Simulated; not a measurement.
# Run report: Ac$_{3}$Se$_{4}$, geometry relaxation (part 2 of 2)

The same run, continued: Ac$_{3}$Se$_{4}$ (slab, 7 atoms in the cell); DFT PBE, scalar-relativistic, plane waves, PAW, no spin polarisation; cutoff 600 eV, 9×9×1 k-mesh, Gaussian smearing of 0.1 eV. It belongs to a series of runs on one base structure; here: (1 0 0) slab, atoms relaxed.

Geometry of the input (Å; fractional positions):
```
3.8463  0.0000  0.0000
0.0000  3.8463  0.0000
0.0000  0.0000  26.5388
Se 0.5000  0.5000  0.2826
Ac 0.0000  0.0000  0.3551
Se 0.5000  0.5000  0.4275
Ac 0.0000  0.0000  0.5000
Se 0.5000  0.5000  0.5725
Ac 0.0000  0.0000  0.6449
Se 0.5000  0.5000  0.7174
```

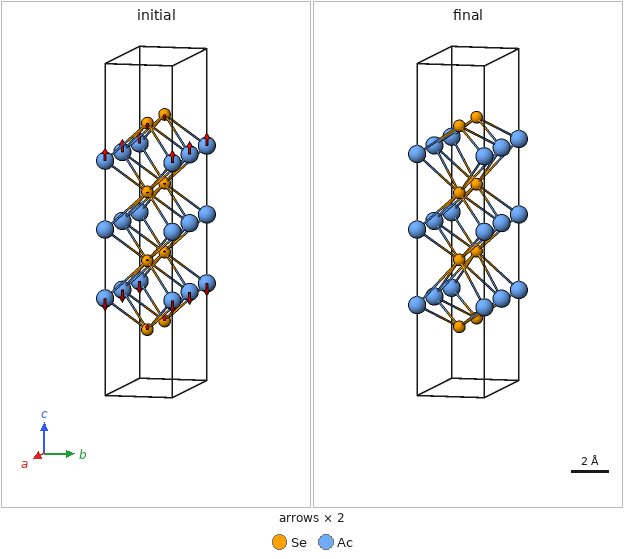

Figure 1. Before (left) and after (right) the relaxation, at one scale (ball-and-stick view of the 2 × 1 repeat of the cell, with the vacuum cut short, seen slightly off an axis). The red arrows give the displacements, magnified 2 times. The energy falls by 225 meV per atom in 4 geometry steps. The largest force component goes from 2.9 to 0.0074 eV/Å. The largest moves, 0.37 Å, are those of Ac2 and Ac6. Largest moves by element: Ac 0.37 Å, Se 0.16 Å. The lattice vectors keep their values. Distances before and after: Ac6–Se7 3.331 → 3.056 Å, Ac2–Se3 3.331 → 3.593 Å, Ac4–Se5 3.331 → 3.301 Å. Among the angles that change: Ac2–Se1–Ac2 109.5° → 125.8°, Ac2–Se1–Ac2 70.5° → 78.0°. (Atoms are counted from 1 in the order of the input.)

```
WARN: The output density's exchange-correlation potential varies sharply where the density is thin. Do not read a vacuum level from v_tot or v_xc, or from such a field of the output density. On a cell that repeats whose density bears no net charge and no dipole along the vacuum's axis use v_es (v_loc + v_h of the components); under efield.dipole_correction with no amplitude use v_es + v_field, which holds any external_charges[].barrier, or the levels of the report's work_function block, which leave it out; under a non-zero efield.amplitude the vacuum is tilted and has no level; on a cell that repeats and bears such a dipole with no correction it is tilted too, and efield.dipole_correction with no amplitude gives each side of its ramp a level where efield: is served; in a cell that repeats whose density bears a net charge (total_charge, or a fill off its count) it is curved and has none; of a slab under crystal.periodic whose density bears no net charge use v_es, which has a level on each side, short of where the two are joined; of another it falls or rises all the way out and has none; of a slab beside external_charges read slab_vacuum_level instead, which it has where they leave it neutral. The grid or the basis barely resolves most such structure, and the values can differ between equally converged runs; as a rule a tighter scf.convergence.dr2_threshold does not remove it. Where the density itself ripples (under the LDA too) a higher basis.ecutwfc lessens it. The files hold the spikes' plane waves up to the density's cutoff. Files: v_tot_of_output_density and the like, and their columns of v_z.tsv (output.write_potential); v_xc_of_output_density and the like, and their columns of v_comp_z.tsv (output.write_potential_components). Measured: with its Gaussian average of σ = 0.25 Å subtracted twice, the exchange-correlation potential is over 0.1 eV at 15 of the grid points where the equally averaged density (valence and model cores) is under 1e-3 e/Å³, and 0.451 eV at the most among them, at an averaged density of 1.1e-9 e/Å³. The input density's (outcome.potential() and, of a run that writes arrays, v_tot and v_xc) is over 0.1 eV, so measured, at 10 points of its own thin density, 0.134 eV at the most. See output.write_potential in the manual, Limitations
SCF converged after 6 iterations
Free energy (F): -69991.952567 eV
Harris-Foulkes:  -69991.952567 eV  (|F-HF|=3.27e-9)
Internal energy: -69991.937851 eV  (E = F + TS)
E sigma→0 (E₀):  -69991.945209 eV
Entropy (-TS):   -0.014716 eV (-2.102 meV/atom)
Fermi energy:    4.446052 eV
Dipole field:    D = -0.000000 V/Å  (p = -0.000000 e·Å, saw-weighted, corrected)
Work function:   Φ+ = 4.8797 eV   Φ− = 4.8797 eV
Levels:          The Fermi level and band energies are counted from a zero that moves with the ramp; work functions are not
--- Per-component energies (eV) ---
  E_band       = -4251.289789
  E_kinetic    = 1671.459040
  E_local      = -126167.070361  (includes V_loc(G=0)·N_el)
  E_nonlocal   = -491.939313
  E_hartree    = 61118.742759
  E_xc         = -2276.098654
  E_vxc        = -1067.602473  (∫ρ·V_xc dr)
  E_paw        = -42597.554644  (= ΣΔE_a)
  E_vpaw       = -433.630905  (= ΣTr[D̂ρ^β])
  E_aug_tail   = 0.001815  (compensation charges beyond the density's cutoff)
  E_efield     = 0.000000  (sawtooth field / dipole correction)
  E_vefield    = -0.000000  (∫n·V_field dr)
  E_ewald      = 38750.521508
  E_smearing   = -0.014716  (= −TS)
  E_closure    = -0.000000  (closes the sum)
  Σ components = -69991.952567   (vs F -69991.952567, Δ=0.00e0)
--- Forces (eV/Å), atoms counted from 1 ---
  atom   1  Se    -0.00000000     0.00000000     0.00212262
  atom   2  Ac    -0.00000000     0.00000000     0.00294867
  atom   3  Se    -0.00000000     0.00000000     0.00739278
  atom   4  Ac    -0.00000000     0.00000000    -0.00000121
  atom   5  Se     0.00000000     0.00000000    -0.00738926
  atom   6  Ac     0.00000000     0.00000000    -0.00294320
  atom   7  Se    -0.00000000     0.00000000    -0.00213046
  max |Σ_I F_I| component: 5.64e-8 eV/Å
--- Band table (eV; the first three rows and the last of 15) ---
  k-point 0: bands = ["-70.6468", "-70.6380", "-70.6380", "-70.6189", "-70.6055", "-70.4218", "-70.4218", "-70.4026", "-70.4026", "-70.4026", "-70.4026", "-70.3734", "-70.3734", "-70.3686", "-70.3686", "-43.4157", "-43.4157", "-43.4157", "-43.4157", "-43.4156", "-43.4156", "-43.4135", "-43.4131", "-43.4131", "-43.4130", "-42.6480", "-42.6480", "-42.6419", "-42.6419", "-42.6363", "-42.6363", "-42.6363", "-42.6363", "-42.6321", "-42.6321", "-31.4499", "-31.2532", "-31.2531", "-11.9003", "-11.5011", "-11.3022", "-10.7806", "-10.7806", "-10.6300", "-10.6300", "-10.6272", "-10.6272", "-9.1376", "-8.4246", "-7.8247", "-7.6939", "-0.6679", "0.4355", "1.3057", "1.9571", "1.9571", "2.3342", "2.3344", "2.3344", "2.8929", "2.8929", "2.9156", "2.9156", "3.3968", "3.6727", "3.8391", "4.7103", "5.8757", "6.2752", "6.9181", "7.2317", "7.6832", "8.0385", "8.1102", "8.1942", "8.1942", "8.4071"]
  k-point 1: bands = ["-70.6468", "-70.6380", "-70.6380", "-70.6189", "-70.6054", "-70.4218", "-70.4218", "-70.4027", "-70.4027", "-70.4026", "-70.4026", "-70.3734", "-70.3734", "-70.3687", "-70.3687", "-43.4158", "-43.4158", "-43.4157", "-43.4157", "-43.4156", "-43.4156", "-43.4135", "-43.4131", "-43.4130", "-43.4130", "-42.6480", "-42.6480", "-42.6419", "-42.6419", "-42.6363", "-42.6363", "-42.6363", "-42.6363", "-42.6321", "-42.6321", "-31.4440", "-31.2471", "-31.2469", "-11.8497", "-11.4749", "-11.2962", "-11.0026", "-10.8186", "-10.8185", "-10.7664", "-10.6139", "-10.6113", "-8.9411", "-8.3523", "-7.7409", "-7.6778", "-0.5386", "0.4874", "1.3988", "1.7045", "1.7730", "2.0203", "2.2670", "2.3184", "2.4400", "2.5936", "2.8127", "2.8214", "3.7782", "4.0787", "4.1562", "5.0474", "6.2775", "6.3136", "7.1661", "7.2338", "7.2813", "7.8051", "8.0088", "8.0090", "8.0875", "8.2068"]
  k-point 2: bands = ["-70.6468", "-70.6380", "-70.6380", "-70.6190", "-70.6053", "-70.4217", "-70.4217", "-70.4027", "-70.4027", "-70.4026", "-70.4026", "-70.3733", "-70.3733", "-70.3687", "-70.3687", "-43.4158", "-43.4158", "-43.4157", "-43.4157", "-43.4156", "-43.4156", "-43.4134", "-43.4131", "-43.4129", "-43.4128", "-42.6481", "-42.6481", "-42.6418", "-42.6418", "-42.6363", "-42.6363", "-42.6363", "-42.6363", "-42.6321", "-42.6321", "-31.4290", "-31.2315", "-31.2313", "-11.7128", "-11.4729", "-11.4611", "-11.4261", "-11.1349", "-11.0605", "-10.7302", "-10.5728", "-10.5707", "-8.5890", "-8.3315", "-7.5714", "-7.5712", "-0.2322", "0.4487", "0.6155", "1.3414", "1.7336", "1.8930", "1.9420", "2.1848", "2.2400", "2.4169", "2.6120", "2.6123", "4.3235", "4.8125", "4.8693", "5.5927", "6.3835", "6.4783", "6.8591", "7.2747", "7.3090", "7.4156", "7.6791", "7.8205", "8.0390", "8.1491"]
  k-point 14: bands = ["-70.6465", "-70.6381", "-70.6381", "-70.6191", "-70.6047", "-70.4215", "-70.4215", "-70.4027", "-70.4027", "-70.4027", "-70.4027", "-70.3726", "-70.3726", "-70.3688", "-70.3688", "-43.4160", "-43.4160", "-43.4158", "-43.4158", "-43.4157", "-43.4157", "-43.4132", "-43.4128", "-43.4123", "-43.4123", "-42.6484", "-42.6484", "-42.6412", "-42.6412", "-42.6364", "-42.6364", "-42.6364", "-42.6364", "-42.6318", "-42.6318", "-31.3533", "-31.1534", "-31.1533", "-11.6489", "-11.6205", "-11.5155", "-11.5036", "-11.4830", "-11.4746", "-11.2192", "-10.9296", "-10.8493", "-8.5459", "-8.3307", "-7.8617", "-7.8483", "-0.3515", "-0.2646", "-0.2195", "0.4008", "0.4909", "0.7784", "1.3190", "1.3290", "1.5015", "1.5166", "2.2440", "2.9468", "4.5096", "5.8437", "6.8159", "6.9534", "6.9817", "7.5875", "7.6641", "8.2352", "8.2447", "8.2961", "8.3520", "8.4252", "8.4885", "8.6449"]
--- Relaxed structure (5 steps of the walk, 5 accepted, 0 SCFs on fresh bases) ---
  F+E_penalty+E_count = -69991.95256668 eV   max|allowed force component| = 7.393e-3 eV/Å
  atoms:
    - { symbol: Se, position: [0.5000000000000001, 0.5000000000000001, 0.28854175400856197] }
    - { symbol: Ac, position: [6.97439051267595e-34, 0.0, 0.34101999531800814] }
    - { symbol: Se, position: [0.5000000000000001, 0.5000000000000001, 0.42951394128474074] }
    - { symbol: Ac, position: [-4.79265809589014e-34, 0.0, 0.499999994413998] }
    - { symbol: Se, position: [0.5000000000000001, 0.5000000000000001, 0.5704860281573241] }
    - { symbol: Ac, position: [2.46786125833149e-34, 0.0, 0.658979997029835] }
    - { symbol: Se, position: [0.5000000000000001, 0.5000000000000001, 0.7114582897875316] }
```

Trajectory as extended XYZ (Å, eV, eV/Å), 5 frames, from step=1 to step=5:
```
7
Lattice="3.8463 0.0000 0.0000 0.0000 3.8463 0.0000 0.0000 0.0000 26.5388" Properties=species:S:1:pos:R:3:forces:R:3 step=1 energy=-69990.37982
Se    1.9231    1.9231    7.5000    0.0000   0.0000   2.0447
Ac    0.0000    0.0000    9.4231    0.0000   0.0000  -2.9489
Se    1.9231    1.9231   11.3463    0.0000   0.0000   0.6764
Ac    0.0000    0.0000   13.2694    0.0000   0.0000   0.0000
Se    1.9231    1.9231   15.1926    0.0000   0.0000  -0.6764
Ac    0.0000    0.0000   17.1157    0.0000   0.0000   2.9488
Se    1.9231    1.9231   19.0388    0.0000   0.0000  -2.0447
7
Lattice="3.8463 0.0000 0.0000 0.0000 3.8463 0.0000 0.0000 0.0000 26.5388" Properties=species:S:1:pos:R:3:forces:R:3 step=2 energy=-69991.70930
Se    1.9231    1.9231    7.6344    0.0000   0.0000   0.8860
Ac    0.0000    0.0000    9.2281    0.0000   0.0000  -1.2813
Se    1.9231    1.9231   11.3847    0.0000   0.0000   0.2685
Ac    0.0000    0.0000   13.2694    0.0000   0.0000   0.0000
Se    1.9231    1.9231   15.1542    0.0000   0.0000  -0.2685
Ac    0.0000    0.0000   17.3107    0.0000   0.0000   1.2814
Se    1.9231    1.9231   18.9045    0.0000   0.0000  -0.8861
7
Lattice="3.8463 0.0000 0.0000 0.0000 3.8463 0.0000 0.0000 0.0000 26.5388" Properties=species:S:1:pos:R:3:forces:R:3 step=3 energy=-69991.93617
Se    1.9231    1.9231    7.7162    0.0000   0.0000  -0.2917
Ac    0.0000    0.0000    9.0540    0.0000   0.0000   0.2255
Se    1.9231    1.9231   11.3960    0.0000   0.0000   0.0798
Ac    0.0000    0.0000   13.2694    0.0000   0.0000   0.0000
Se    1.9231    1.9231   15.1429    0.0000   0.0000  -0.0799
Ac    0.0000    0.0000   17.4849    0.0000   0.0000  -0.2257
Se    1.9231    1.9231   18.8226    0.0000   0.0000   0.2919
7
Lattice="3.8463 0.0000 0.0000 0.0000 3.8463 0.0000 0.0000 0.0000 26.5388" Properties=species:S:1:pos:R:3:forces:R:3 step=4 energy=-69991.95236
Se    1.9231    1.9231    7.6518    0.0000   0.0000   0.0083
Ac    0.0000    0.0000    9.0455    0.0000   0.0000   0.0041
Se    1.9231    1.9231   11.3949    0.0000   0.0000   0.0206
Ac    0.0000    0.0000   13.2694    0.0000   0.0000   0.0000
Se    1.9231    1.9231   15.1439    0.0000   0.0000  -0.0206
Ac    0.0000    0.0000   17.4934    0.0000   0.0000  -0.0040
Se    1.9231    1.9231   18.8870    0.0000   0.0000  -0.0084
7
Lattice="3.8463 0.0000 0.0000 0.0000 3.8463 0.0000 0.0000 0.0000 26.5388" Properties=species:S:1:pos:R:3:forces:R:3 step=5 energy=-69991.95257
Se    1.9231    1.9231    7.6576    0.0000   0.0000   0.0021
Ac    0.0000    0.0000    9.0503    0.0000   0.0000   0.0029
Se    1.9231    1.9231   11.3988    0.0000   0.0000   0.0074
Ac    0.0000    0.0000   13.2694    0.0000   0.0000   0.0000
Se    1.9231    1.9231   15.1400    0.0000   0.0000  -0.0074
Ac    0.0000    0.0000   17.4886    0.0000   0.0000  -0.0029
Se    1.9231    1.9231   18.8813    0.0000   0.0000  -0.0021
```

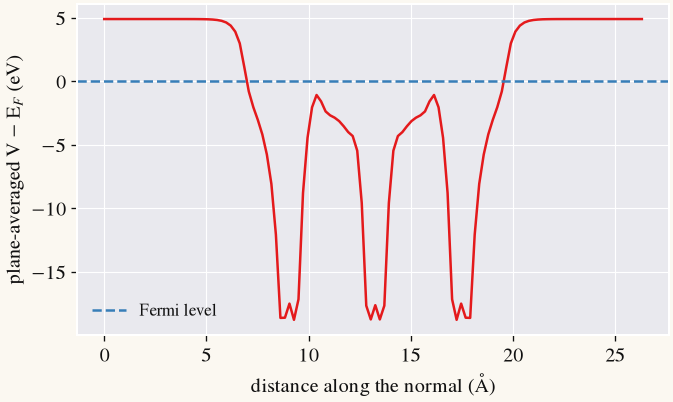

Figure 2. Plane average of the electrostatic potential energy of an electron across the cell, from the Fermi level. The vacuum level lies 4.88 eV above the Fermi level.

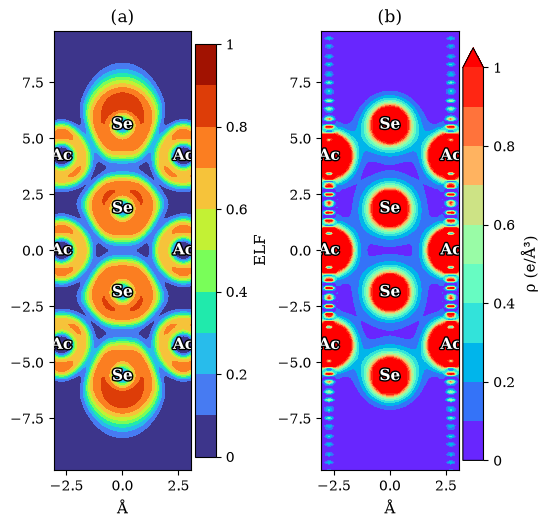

Figure 3. (a) electron localisation function; (b) valence charge density (pseudo) on the (110) plane of the calculation cell, a cut from vacuum to vacuum. The section cuts through Se and Ac sites. Ac–Se (3.06 Å): ρ is about 0.26 e/Å³ halfway; the ELF peaks at about 0.80 in the valence shell of Se, 0.9 Å from its nucleus, and drops to about 0.25 between the two atoms (no shared pair; the contact is polar). Ac–Se (3.30 Å): ρ is about 0.17 e/Å³ halfway; the ELF peaks at about 0.80 in the valence shell of Se, 0.9 Å from its nucleus, and drops to about 0.15 between the two atoms; no shared pair; the contact is polar. The density dies away to nearly zero in the vacuum. The strong features right at Ac lie inside the PAW spheres (semicore, d or f shells) and say nothing about bonding. In a PAW calculation such maps are meaningful between the atoms, not at the nuclei.

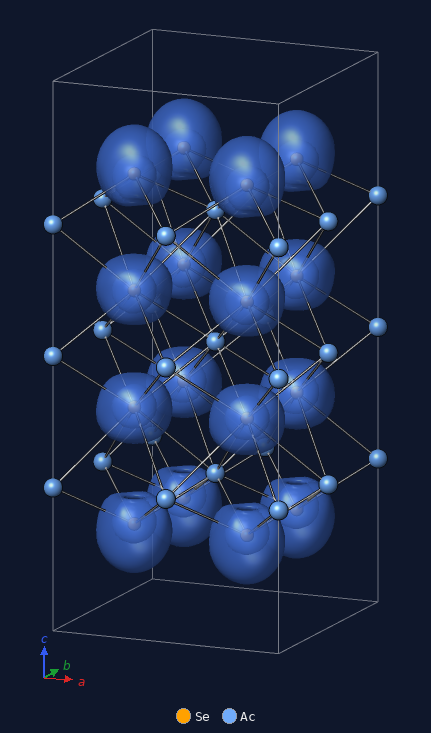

Figure 4. Isosurface of the electron localisation function at 0.75 (blue), seen slightly off an axis. Core shells and regions of very low density are left out. Sticks mark near contacts. Counts are for one cell; the picture repeats the cell along the surface. Along the contacts the grid gives the following. Ac–Se (3.06 Å): the ELF peaks at about 0.80 in the valence shell of Se, 0.9 Å from its nucleus, and drops to about 0.25 between the two atoms; a polar contact without a shared pair, in a metal. Ac–Se (3.30 Å): the ELF peaks at about 0.80 in the valence shell of Se, 0.9 Å from its nucleus, and drops to about 0.15 between the two atoms; no shared pair; the contact is polar.

Key numbers:

- outcome: converged
- electrons treated: 127
- free energy: −69991.9526 eV
- work function, top face: 4.88 eV
- work function, bottom face: 4.88 eV
- Fermi energy: 4.446 eV
- gap on the k-point mesh: none (metallic)
- final volume: 392.61 Å³
- work function (upper face): 4.88 eV
- largest force (length of the vector) at the end: 0.007 eV/Å
- hardware: 2 threads of Arm Neoverse N1, 16 GiB of memory available, shared host
- wall time: 8.2 min (CPU time 16 min)
- peak memory: 1.8 GiB

Notes:

The program warns: the exchange-correlation potential is rough where the density is thin. Spin–orbit coupling is left out, which matters for Ac.
